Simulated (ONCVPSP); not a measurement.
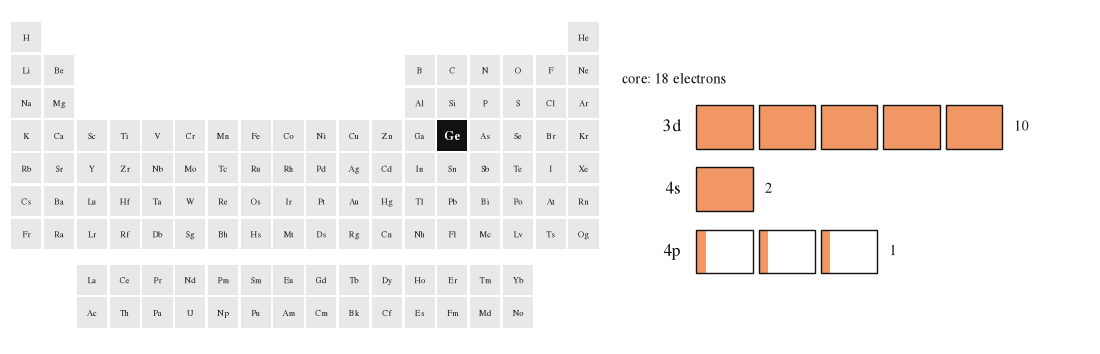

Figure 1. Left, the place of germanium in the periodic table; right, the valence shells of the reference configuration: a box for each of the 2l + 1 orbitals, shaded by the share of the shell that is filled, with the electron count at the right.

## Pseudopotential generation, with input and output: Ge

Germanium (Ge, Z = 32), core [Ar], reference valence 3d10 4s2 4p1 (an ion of charge +1), valence charge 14. Level asked for: ONCV potential, PBEsol, scalar-relativistic, made with ONCVPSP 4.0.1.

**Input**
```
# ATOM AND REFERENCE CONFIGURATION
# atsym  z   nc   nv     iexc    psfile
  Ge 32.00    5    3  -116133      upf
#
#   n    l    f
    1    0    2.00
    2    0    2.00
    2    1    6.00
    3    0    2.00
    3    1    6.00
    3    2   10.00
    4    0    2.00
    4    1    1.00
#
# PSEUDOPOTENTIAL AND OPTIMIZATION
# lmax
    2
#
#   l,   rc,      ep,       ncon, nbas, qcut
    0    1.20    0.00    5    8    6.80
    1    1.95    0.00    4    8    4.80
    2    1.20    0.00    5    9   13.20
#
# LOCAL POTENTIAL
# lloc, lpopt,  rc(5),   dvloc0
    0    5    1.20    0.00
#
# VANDERBILT-KLEINMAN-BYLANDER PROJECTORs
# l, nproj, debl
    0    0    2.50
    1    2    3.40
    2    2    3.10
#
# MODEL CORE CHARGE
# icmod, fcfact, rcfact
    1    0.30    0.00
#
# LOG DERIVATIVE ANALYSIS
# epsh1, epsh2, depsh
   -3.00    5.00    0.02
#
# OUTPUT GRID
# rlmax, drl
    6.00    0.01
#
# TEST CONFIGURATIONS
# ncnf
    4
# nvcnf
#   n    l    f
    3
    3    2   10.00
    4    0    2.00
    4    1    2.00
#
    3
    3    2   10.00
    4    0    2.00
    4    1    0.00
#
    3
    3    2   10.00
    4    0    1.00
    4    1    0.00
#
    3
    3    2   10.00
    4    0    1.00
    4    1    2.00
#
```

Hardware: 1 CPU thread, shared host.

Launched with:
```bash
oncvpsp.x < Ge.dat > Ge.out
```

**Log (extracts)**
```
ONCVPSP  (Optimized Norm-Conservinng Vanderbilt PSeudopotential)
scalar-relativistic version 4.0.1

#   n    l    f        energy (Ha)
    1    0    2.00    -4.0281482E+02
    2    0    2.00    -5.0702734E+01
    2    1    6.00    -4.4361696E+01
    3    0    2.00    -6.5105515E+00
    3    1    6.00    -4.5742337E+00
    3    2   10.00    -1.4088915E+00
    4    0    2.00    -7.3106627E-01
    4    1    1.00    -4.1368296E-01

Reference configufation results
  iterations    26
  all-electron total energy (Ha)   -2.09702014D+03

Begin loop to  construct optimized pseudo wave functions
and semi-local pseudopoentials for all angular momenta

Calculating optimized projector #   1

 for l=   0

    Fraction of norm inside rc  0.099819
    Optimizing pswf for qcut=   6.78 a_B^-1,  ecut=  23.01 Ha

optimize: ERROR ps0norm > uunorm, code will stop
```

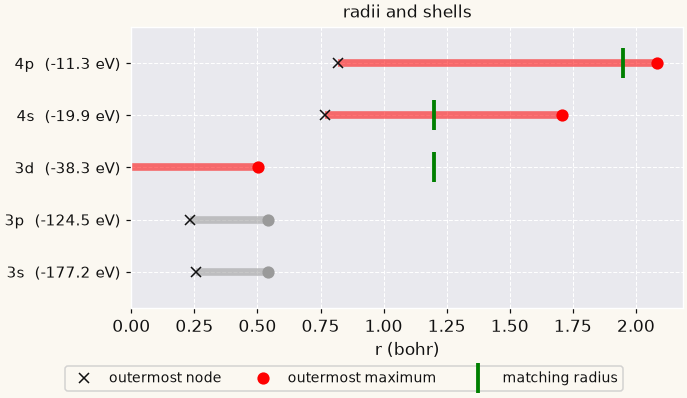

Figure 2. Outer shells of the all-electron reference atom: each bar runs from the outermost node (or the nucleus) to the outermost maximum of u(r); the tick is the radius chosen for the pseudo-wave. Shells without a tick have no pseudo-wave of their own. Levels, nodes and maxima are from ld1.x, scalar-relativistic.

- Radii against the shells: 3d: 1.20 bohr, outside the maximum; 4s: 1.20 bohr, between node and maximum; 4p: 1.95 bohr, between node and maximum.

**What the run reported**

- outcome: ended with an error

**What went wrong**

The generator stopped with the message “optimize: ERROR ps0norm > uunorm, code will stop”. In words: the continuity conditions at rc already need more norm inside rc than the all-electron wave has, so norm conservation cannot be met. It was at work on the s channel when it stopped.

The ONCVPSP run behind this lasted 0.28 s of wall time on one thread (processor not recorded).
